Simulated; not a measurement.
# CH6AlN: molecular dynamics (part 1 of 2)

CH6AlN, computed with RKS PBE0/def2-SVP.

It belongs to a series of runs on one base structure; here: dynamics from the start. Figures and captions count atoms from 1; the log counts them from 0 in places.

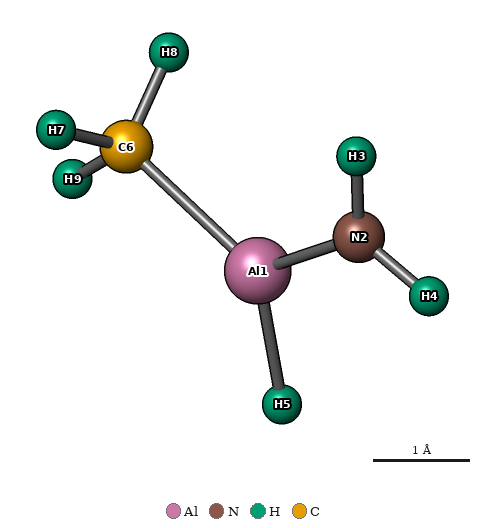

Figure 1. The structure as given in the input (ball-and-stick view, seen at a tilt; atoms are numbered from 1 in the order of the input). Sticks mark near contacts.

Input file
```yaml
crystal:
  periodic: [false, false, false]
  atoms:
    - { symbol: Al, position_ang: [-0.002364, 0.031525, 0.029185] }
    - { symbol: "N", position_ang: [-0.008738, -0.000162, 1.805232] }
    - { symbol: H, position_ang: [-0.831059, -0.04019, 2.397264] }
    - { symbol: H, position_ang: [0.825524, 0.02377, 2.381724] }
    - { symbol: H, position_ang: [1.431406, 0.097151, -0.658815] }
    - { symbol: C, position_ang: [-1.695307, -0.019652, -0.953241] }
    - { symbol: H, position_ang: [-2.259478, -0.943914, -0.741521] }
    - { symbol: H, position_ang: [-2.351726, 0.821341, -0.672187] }
    - { symbol: H, position_ang: [-1.543959, 0.03013, -2.04334] }
basis:
  gaussian: { orbitals: def2-SVP }
hamiltonian:
  xc: pbe0
md:
  timestep: 0.25
  n_steps: 100
  ensemble: nvt_nose_hoover
  temperature: 300.0
  initial_velocities: maxwell_boltzmann
  seed: 919400
  nose_hoover: { tau: 100.0, chain_length: 1 }
  masses: [{ species: H, mass: 2.014 }]
```

Command:
```bash
dft run input.yaml --threads 1 --pin off --max-ram 2048MiB --backend cpu --events-out ev --progress --plain --runs-dir out
```

What the program printed
```
Engine: dft, aarch64-unknown-linux-gnu
Functional definition: PBE0
  parameter a = 0.25
  parameter kappa = 0.804
  parameter beta = 0.06672455060314922
  exchange = (1 - a)*pbe_x(kappa = kappa, mu = beta*pi^2/3) + a*exact_x
  correlation = pbe_c(beta = beta)
816 factors; integrals over basis functions are off by at most 5.0e-4 eV
mean field evaluation 1: about -9202.6192 eV, gradient 6.7e1 eV
mean field evaluation 2: about -9188.7403 eV, gradient 9.5e1 eV
mean field evaluation 4: about -9212.3554 eV, gradient 5.6e0 eV
mean field evaluation 8: about -9212.4336 eV, gradient 1.7e-2 eV
mean field -9212.43358904 eV, -338.5506899855 hartree, gradient 2.8e-5 eV, S^2 0.000000; 0 other end points of the search recorded, 0 dependent functions left out
the calculation of the forces begins
reference -9212.43361777 eV, -338.5506910414 hartree; 16, 16 occupied and 60, 60 virtual orbitals, 816 factors
md step     0: t =     0.00 fs  T =   300.0 K  F+E_penalty+E_count = -9212.43358904 eV  E_kin = 0.271446 eV  conserved = -9212.16214304 eV  (22 SCF iters)
these checks for a lower state are left out or cut short: starts, cluster_reference, orbital_swaps, neighbouring_geometries, increment
816 factors; integrals over basis functions are off by at most 5.0e-4 eV
mean field evaluation 16: about -9212.4320 eV, gradient 3.7e-1 eV
mean field -9212.43238925 eV, -338.5506458940 hartree, gradient 7.5e-6 eV, S^2 0.000000; 0 other end points of the search recorded, 0 dependent functions left out
the calculation of the forces begins
reference -9212.43241798 eV, -338.5506469497 hartree; 16, 16 occupied and 60, 60 virtual orbitals, 816 factors
md step     1: t =     0.25 fs  T =   298.7 K  F+E_penalty+E_count = -9212.43238925 eV  E_kin = 0.270251 eV  conserved = -9212.16213825 eV  (22 SCF iters)
[... from here on the SCF iterations and repeated set-up lines of each step are left out, up to the last step ...]
md step     2: t =     0.50 fs  T =   294.9 K  F+E_penalty+E_count = -9212.42897280 eV  E_kin = 0.266847 eV  conserved = -9212.16212628 eV  (22 SCF iters)
md step     3: t =     0.75 fs  T =   288.9 K  F+E_penalty+E_count = -9212.42352684 eV  E_kin = 0.261419 eV  conserved = -9212.16210815 eV  (22 SCF iters)
md step     4: t =     1.00 fs  T =   281.0 K  F+E_penalty+E_count = -9212.41633714 eV  E_kin = 0.254252 eV  conserved = -9212.16208516 eV  (22 SCF iters)
md step     5: t =     1.25 fs  T =   271.6 K  F+E_penalty+E_count = -9212.40776769 eV  E_kin = 0.245710 eV  conserved = -9212.16205879 eV  (21 SCF iters)
md step     6: t =     1.50 fs  T =   261.1 K  F+E_penalty+E_count = -9212.39823730 eV  E_kin = 0.236208 eV  conserved = -9212.16203060 eV  (21 SCF iters)
md step     7: t =     1.75 fs  T =   250.0 K  F+E_penalty+E_count = -9212.38819444 eV  E_kin = 0.226195 eV  conserved = -9212.16200216 eV  (22 SCF iters)
md step     8: t =     2.00 fs  T =   238.9 K  F+E_penalty+E_count = -9212.37809201 eV  E_kin = 0.216121 eV  conserved = -9212.16197505 eV  (21 SCF iters)
md step     9: t =     2.25 fs  T =   228.1 K  F+E_penalty+E_count = -9212.36836273 eV  E_kin = 0.206418 eV  conserved = -9212.16195062 eV  (21 SCF iters)
md step    10: t =     2.50 fs  T =   218.2 K  F+E_penalty+E_count = -9212.35939706 eV  E_kin = 0.197475 eV  conserved = -9212.16193007 eV  (21 SCF iters)
md step    11: t =     2.75 fs  T =   209.6 K  F+E_penalty+E_count = -9212.35152411 eV  E_kin = 0.189621 eV  conserved = -9212.16191429 eV  (20 SCF iters)
md step    12: t =     3.00 fs  T =   202.4 K  F+E_penalty+E_count = -9212.34499670 eV  E_kin = 0.183107 eV  conserved = -9212.16190396 eV  (21 SCF iters)
md step    13: t =     3.25 fs  T =   196.8 K  F+E_penalty+E_count = -9212.33998084 eV  E_kin = 0.178100 eV  conserved = -9212.16189941 eV  (21 SCF iters)
md step    14: t =     3.50 fs  T =   193.0 K  F+E_penalty+E_count = -9212.33655026 eV  E_kin = 0.174673 eV  conserved = -9212.16190064 eV  (21 SCF iters)
md step    15: t =     3.75 fs  T =   191.0 K  F+E_penalty+E_count = -9212.33468586 eV  E_kin = 0.172808 eV  conserved = -9212.16190741 eV  (21 SCF iters)
md step    16: t =     4.00 fs  T =   190.5 K  F+E_penalty+E_count = -9212.33427979 eV  E_kin = 0.172396 eV  conserved = -9212.16191918 eV  (21 SCF iters)
md step    17: t =     4.25 fs  T =   191.5 K  F+E_penalty+E_count = -9212.33514384 eV  E_kin = 0.173251 eV  conserved = -9212.16193522 eV  (21 SCF iters)
md step    18: t =     4.50 fs  T =   193.5 K  F+E_penalty+E_count = -9212.33702124 eV  E_kin = 0.175117 eV  conserved = -9212.16195462 eV  (20 SCF iters)
md step    19: t =     4.75 fs  T =   196.4 K  F+E_penalty+E_count = -9212.33960136 eV  E_kin = 0.177684 eV  conserved = -9212.16197633 eV  (21 SCF iters)
md step    20: t =     5.00 fs  T =   199.6 K  F+E_penalty+E_count = -9212.34253648 eV  E_kin = 0.180606 eV  conserved = -9212.16199925 eV  (24 SCF iters)
md step    21: t =     5.25 fs  T =   202.8 K  F+E_penalty+E_count = -9212.34545989 eV  E_kin = 0.183517 eV  conserved = -9212.16202222 eV  (20 SCF iters)
md step    22: t =     5.50 fs  T =   205.6 K  F+E_penalty+E_count = -9212.34800471 eV  E_kin = 0.186052 eV  conserved = -9212.16204407 eV  (20 SCF iters)
md step    23: t =     5.75 fs  T =   207.6 K  F+E_penalty+E_count = -9212.34982301 eV  E_kin = 0.187863 eV  conserved = -9212.16206362 eV  (20 SCF iters)
md step    24: t =     6.00 fs  T =   208.5 K  F+E_penalty+E_count = -9212.35060454 eV  E_kin = 0.188642 eV  conserved = -9212.16207978 eV  (21 SCF iters)
md step    25: t =     6.25 fs  T =   207.9 K  F+E_penalty+E_count = -9212.35009469 eV  E_kin = 0.188134 eV  conserved = -9212.16209150 eV  (22 SCF iters)
md step    26: t =     6.50 fs  T =   205.7 K  F+E_penalty+E_count = -9212.34811087 eV  E_kin = 0.186159 eV  conserved = -9212.16209789 eV  (22 SCF iters)
md step    27: t =     6.75 fs  T =   201.8 K  F+E_penalty+E_count = -9212.34455667 eV  E_kin = 0.182619 eV  conserved = -9212.16209825 eV  (22 SCF iters)
md step    28: t =     7.00 fs  T =   196.2 K  F+E_penalty+E_count = -9212.33943253 eV  E_kin = 0.177517 eV  conserved = -9212.16209215 eV  (21 SCF iters)
md step    29: t =     7.25 fs  T =   188.9 K  F+E_penalty+E_count = -9212.33284206 eV  E_kin = 0.170954 eV  conserved = -9212.16207953 eV  (22 SCF iters)
md step    30: t =     7.50 fs  T =   180.3 K  F+E_penalty+E_count = -9212.32499237 eV  E_kin = 0.163139 eV  conserved = -9212.16206074 eV  (21 SCF iters)
md step    31: t =     7.75 fs  T =   170.6 K  F+E_penalty+E_count = -9212.31618769 eV  E_kin = 0.154375 eV  conserved = -9212.16203667 eV  (21 SCF iters)
md step    32: t =     8.00 fs  T =   160.3 K  F+E_penalty+E_count = -9212.30681509 eV  E_kin = 0.145046 eV  conserved = -9212.16200867 eV  (21 SCF iters)
md step    33: t =     8.25 fs  T =   149.9 K  F+E_penalty+E_count = -9212.29732249 eV  E_kin = 0.135599 eV  conserved = -9212.16197856 eV  (20 SCF iters)
md step    34: t =     8.50 fs  T =   139.8 K  F+E_penalty+E_count = -9212.28818952 eV  E_kin = 0.126511 eV  conserved = -9212.16194853 eV  (21 SCF iters)
md step    35: t =     8.75 fs  T =   130.7 K  F+E_penalty+E_count = -9212.27989309 eV  E_kin = 0.118258 eV  conserved = -9212.16192093 eV  (20 SCF iters)
md step    36: t =     9.00 fs  T =   123.0 K  F+E_penalty+E_count = -9212.27287040 eV  E_kin = 0.111273 eV  conserved = -9212.16189806 eV  (21 SCF iters)
md step    37: t =     9.25 fs  T =   117.1 K  F+E_penalty+E_count = -9212.26748296 eV  E_kin = 0.105917 eV  conserved = -9212.16188192 eV  (21 SCF iters)
md step    38: t =     9.50 fs  T =   113.2 K  F+E_penalty+E_count = -9212.26398557 eV  E_kin = 0.102443 eV  conserved = -9212.16187395 eV  (21 SCF iters)
md step    39: t =     9.75 fs  T =   111.6 K  F+E_penalty+E_count = -9212.26250384 eV  E_kin = 0.100976 eV  conserved = -9212.16187487 eV  (20 SCF iters)
md step    40: t =    10.00 fs  T =   112.2 K  F+E_penalty+E_count = -9212.26302310 eV  E_kin = 0.101501 eV  conserved = -9212.16188457 eV  (20 SCF iters)
md step    41: t =    10.25 fs  T =   114.8 K  F+E_penalty+E_count = -9212.26539018 eV  E_kin = 0.103868 eV  conserved = -9212.16190211 eV  (21 SCF iters)
md step    42: t =    10.50 fs  T =   119.1 K  F+E_penalty+E_count = -9212.26932787 eV  E_kin = 0.107801 eV  conserved = -9212.16192586 eV  (21 SCF iters)
md step    43: t =    10.75 fs  T =   124.8 K  F+E_penalty+E_count = -9212.27446033 eV  E_kin = 0.112926 eV  conserved = -9212.16195369 eV  (24 SCF iters)
md step    44: t =    11.00 fs  T =   131.3 K  F+E_penalty+E_count = -9212.28034632 eV  E_kin = 0.118805 eV  conserved = -9212.16198321 eV  (20 SCF iters)
md step    45: t =    11.25 fs  T =   138.1 K  F+E_penalty+E_count = -9212.28651669 eV  E_kin = 0.124971 eV  conserved = -9212.16201201 eV  (21 SCF iters)
md step    46: t =    11.50 fs  T =   144.7 K  F+E_penalty+E_count = -9212.29251189 eV  E_kin = 0.130966 eV  conserved = -9212.16203794 eV  (21 SCF iters)
md step    47: t =    11.75 fs  T =   150.7 K  F+E_penalty+E_count = -9212.29791617 eV  E_kin = 0.136378 eV  conserved = -9212.16205921 eV  (20 SCF iters)
md step    48: t =    12.00 fs  T =   155.7 K  F+E_penalty+E_count = -9212.30238571 eV  E_kin = 0.140862 eV  conserved = -9212.16207463 eV  (22 SCF iters)
md step    49: t =    12.25 fs  T =   159.3 K  F+E_penalty+E_count = -9212.30566852 eV  E_kin = 0.144168 eV  conserved = -9212.16208349 eV  (22 SCF iters)
md step    50: t =    12.50 fs  T =   161.5 K  F+E_penalty+E_count = -9212.30761585 eV  E_kin = 0.146147 eV  conserved = -9212.16208566 eV  (21 SCF iters)
md step    51: t =    12.75 fs  T =   162.2 K  F+E_penalty+E_count = -9212.30818484 eV  E_kin = 0.146755 eV  conserved = -9212.16208149 eV  (22 SCF iters)
md step    52: t =    13.00 fs  T =   161.4 K  F+E_penalty+E_count = -9212.30743328 eV  E_kin = 0.146048 eV  conserved = -9212.16207178 eV  (21 SCF iters)
md step    53: t =    13.25 fs  T =   159.3 K  F+E_penalty+E_count = -9212.30550773 eV  E_kin = 0.144173 eV  conserved = -9212.16205761 eV  (21 SCF iters)
md step    54: t =    13.50 fs  T =   156.2 K  F+E_penalty+E_count = -9212.30262665 eV  E_kin = 0.141345 eV  conserved = -9212.16204027 eV  (21 SCF iters)
md step    55: t =    13.75 fs  T =   152.3 K  F+E_penalty+E_count = -9212.29906004 eV  E_kin = 0.137834 eV  conserved = -9212.16202116 eV  (21 SCF iters)
md step    56: t =    14.00 fs  T =   148.0 K  F+E_penalty+E_count = -9212.29510749 eV  E_kin = 0.133937 eV  conserved = -9212.16200167 eV  (21 SCF iters)
md step    57: t =    14.25 fs  T =   143.6 K  F+E_penalty+E_count = -9212.29107615 eV  E_kin = 0.129960 eV  conserved = -9212.16198309 eV  (21 SCF iters)
md step    58: t =    14.50 fs  T =   139.5 K  F+E_penalty+E_count = -9212.28726015 eV  E_kin = 0.126196 eV  conserved = -9212.16196653 eV  (21 SCF iters)
md step    59: t =    14.75 fs  T =   135.8 K  F+E_penalty+E_count = -9212.28392272 eV  E_kin = 0.122908 eV  conserved = -9212.16195286 eV  (21 SCF iters)
md step    60: t =    15.00 fs  T =   133.0 K  F+E_penalty+E_count = -9212.28128191 eV  E_kin = 0.120313 eV  conserved = -9212.16194271 eV  (21 SCF iters)
md step    61: t =    15.25 fs  T =   131.0 K  F+E_penalty+E_count = -9212.27950043 eV  E_kin = 0.118574 eV  conserved = -9212.16193640 eV  (20 SCF iters)
md step    62: t =    15.50 fs  T =   130.2 K  F+E_penalty+E_count = -9212.27867999 eV  E_kin = 0.117792 eV  conserved = -9212.16193401 eV  (21 SCF iters)
md step    63: t =    15.75 fs  T =   130.4 K  F+E_penalty+E_count = -9212.27885973 eV  E_kin = 0.118007 eV  conserved = -9212.16193542 eV  (21 SCF iters)
md step    64: t =    16.00 fs  T =   131.7 K  F+E_penalty+E_count = -9212.28001827 eV  E_kin = 0.119199 eV  conserved = -9212.16194023 eV  (21 SCF iters)
md step    65: t =    16.25 fs  T =   134.0 K  F+E_penalty+E_count = -9212.28207901 eV  E_kin = 0.121291 eV  conserved = -9212.16194797 eV  (21 SCF iters)
md step    66: t =    16.50 fs  T =   137.2 K  F+E_penalty+E_count = -9212.28491748 eV  E_kin = 0.124160 eV  conserved = -9212.16195816 eV  (23 SCF iters)
md step    67: t =    16.75 fs  T =   141.1 K  F+E_penalty+E_count = -9212.28836990 eV  E_kin = 0.127644 eV  conserved = -9212.16197018 eV  (21 SCF iters)
md step    68: t =    17.00 fs  T =   145.4 K  F+E_penalty+E_count = -9212.29224287 eV  E_kin = 0.131548 eV  conserved = -9212.16198343 eV  (20 SCF iters)
md step    69: t =    17.25 fs  T =   149.9 K  F+E_penalty+E_count = -9212.29632309 eV  E_kin = 0.135662 eV  conserved = -9212.16199733 eV  (20 SCF iters)
md step    70: t =    17.50 fs  T =   154.5 K  F+E_penalty+E_count = -9212.30038720 eV  E_kin = 0.139762 eV  conserved = -9212.16201129 eV  (20 SCF iters)
md step    71: t =    17.75 fs  T =   158.7 K  F+E_penalty+E_count = -9212.30421149 eV  E_kin = 0.143625 eV  conserved = -9212.16202472 eV  (21 SCF iters)
md step    72: t =    18.00 fs  T =   162.5 K  F+E_penalty+E_count = -9212.30758167 eV  E_kin = 0.147037 eV  conserved = -9212.16203703 eV  (20 SCF iters)
md step    73: t =    18.25 fs  T =   165.6 K  F+E_penalty+E_count = -9212.31030257 eV  E_kin = 0.149803 eV  conserved = -9212.16204763 eV  (21 SCF iters)
md step    74: t =    18.50 fs  T =   167.7 K  F+E_penalty+E_count = -9212.31220798 eV  E_kin = 0.151758 eV  conserved = -9212.16205591 eV  (21 SCF iters)
md step    75: t =    18.75 fs  T =   168.8 K  F+E_penalty+E_count = -9212.31317042 eV  E_kin = 0.152774 eV  conserved = -9212.16206127 eV  (21 SCF iters)
md step    76: t =    19.00 fs  T =   168.8 K  F+E_penalty+E_count = -9212.31311034 eV  E_kin = 0.152773 eV  conserved = -9212.16206319 eV  (21 SCF iters)
md step    77: t =    19.25 fs  T =   167.7 K  F+E_penalty+E_count = -9212.31200430 eV  E_kin = 0.151729 eV  conserved = -9212.16206125 eV  (21 SCF iters)
md step    78: t =    19.50 fs  T =   165.4 K  F+E_penalty+E_count = -9212.30989111 eV  E_kin = 0.149683 eV  conserved = -9212.16205523 eV  (21 SCF iters)
md step    79: t =    19.75 fs  T =   162.2 K  F+E_penalty+E_count = -9212.30687485 eV  E_kin = 0.146738 eV  conserved = -9212.16204515 eV  (21 SCF iters)
md step    80: t =    20.00 fs  T =   158.1 K  F+E_penalty+E_count = -9212.30312375 eV  E_kin = 0.143061 eV  conserved = -9212.16203137 eV  (21 SCF iters)
md step    81: t =    20.25 fs  T =   153.5 K  F+E_penalty+E_count = -9212.29886396 eV  E_kin = 0.138878 eV  conserved = -9212.16201460 eV  (20 SCF iters)
md step    82: t =    20.50 fs  T =   148.6 K  F+E_penalty+E_count = -9212.29436765 eV  E_kin = 0.134459 eV  conserved = -9212.16199597 eV  (21 SCF iters)
md step    83: t =    20.75 fs  T =   143.8 K  F+E_penalty+E_count = -9212.28993542 eV  E_kin = 0.130103 eV  conserved = -9212.16197691 eV  (21 SCF iters)
md step    84: t =    21.00 fs  T =   139.4 K  F+E_penalty+E_count = -9212.28587388 eV  E_kin = 0.126116 eV  conserved = -9212.16195888 eV  (20 SCF iters)
md step    85: t =    21.25 fs  T =   135.7 K  F+E_penalty+E_count = -9212.28247065 eV  E_kin = 0.122784 eV  conserved = -9212.16194363 eV  (21 SCF iters)
md step    86: t =    21.50 fs  T =   133.0 K  F+E_penalty+E_count = -9212.27996803 eV  E_kin = 0.120348 eV  conserved = -9212.16193268 eV  (21 SCF iters)
md step    87: t =    21.75 fs  T =   131.5 K  F+E_penalty+E_count = -9212.27853936 eV  E_kin = 0.118980 eV  conserved = -9212.16192725 eV  (21 SCF iters)
md step    88: t =    22.00 fs  T =   131.3 K  F+E_penalty+E_count = -9212.27827047 eV  E_kin = 0.118766 eV  conserved = -9212.16192800 eV  (21 SCF iters)
md step    89: t =    22.25 fs  T =   132.3 K  F+E_penalty+E_count = -9212.27914911 eV  E_kin = 0.119694 eV  conserved = -9212.16193501 eV  (23 SCF iters)
md step    90: t =    22.50 fs  T =   134.5 K  F+E_penalty+E_count = -9212.28106391 eV  E_kin = 0.121655 eV  conserved = -9212.16194772 eV  (21 SCF iters)
md step    91: t =    22.75 fs  T =   137.5 K  F+E_penalty+E_count = -9212.28381340 eV  E_kin = 0.124447 eV  conserved = -9212.16196493 eV  (21 SCF iters)
md step    92: t =    23.00 fs  T =   141.2 K  F+E_penalty+E_count = -9212.28712453 eV  E_kin = 0.127801 eV  conserved = -9212.16198501 eV  (21 SCF iters)
md step    93: t =    23.25 fs  T =   145.2 K  F+E_penalty+E_count = -9212.29067832 eV  E_kin = 0.131399 eV  conserved = -9212.16200602 eV  (20 SCF iters)
md step    94: t =    23.50 fs  T =   149.1 K  F+E_penalty+E_count = -9212.29414009 eV  E_kin = 0.134909 eV  conserved = -9212.16202597 eV  (21 SCF iters)
md step    95: t =    23.75 fs  T =   152.5 K  F+E_penalty+E_count = -9212.29719064 eV  E_kin = 0.138013 eV  conserved = -9212.16204302 eV  (20 SCF iters)
md step    96: t =    24.00 fs  T =   155.2 K  F+E_penalty+E_count = -9212.29955509 eV  E_kin = 0.140437 eV  conserved = -9212.16205557 eV  (21 SCF iters)
md step    97: t =    24.25 fs  T =   156.9 K  F+E_penalty+E_count = -9212.30102706 eV  E_kin = 0.141977 eV  conserved = -9212.16206276 eV  (21 SCF iters)
md step    98: t =    24.50 fs  T =   157.5 K  F+E_penalty+E_count = -9212.30148482 eV  E_kin = 0.142509 eV  conserved = -9212.16206400 eV  (21 SCF iters)
md step    99: t =    24.75 fs  T =   156.9 K  F+E_penalty+E_count = -9212.30089981 eV  E_kin = 0.142006 eV  conserved = -9212.16205935 eV  (21 SCF iters)
these checks for a lower state are left out or cut short: starts, cluster_reference, orbital_swaps, neighbouring_geometries, increment
816 factors; integrals over basis functions are off by at most 5.0e-4 eV
mean field evaluation 672: about -9212.3021 eV, gradient 2.9e-1 eV
mean field -9212.29933633 eV, -338.5457562893 hartree, gradient 1.8e-5 eV, S^2 0.000000; 0 other end points of the search recorded, 0 dependent functions left out
the calculation of the forces begins
reference -9212.29936483 eV, -338.5457573366 hartree; 16, 16 occupied and 60, 60 virtual orbitals, 816 factors
816 factors; integrals over basis functions are off by at most 5.0e-4 eV
mean field -9212.29933633 eV, -338.5457562893 hartree, gradient 1.8e-5 eV, S^2 0.000000; 1 other end points of the search recorded, 0 dependent functions left out
the calculation of the forces begins
reference -9212.29936483 eV, -338.5457573366 hartree; 16, 16 occupied and 60, 60 virtual orbitals, 816 factors
md step   100: t =    25.00 fs  T =   155.3 K  F+E_penalty+E_count = -9212.29933633 eV  E_kin = 0.140530 eV  conserved = -9212.16204934 eV  (24 SCF iters)
```

Run time: the PBE0/def2-SVP dynamics run behind this (9 atoms in its input) took 3.6 min of wall time on one thread of Arm Neoverse V1, with a peak memory of 0.12 GiB. The host was shared, and the program was a development build.
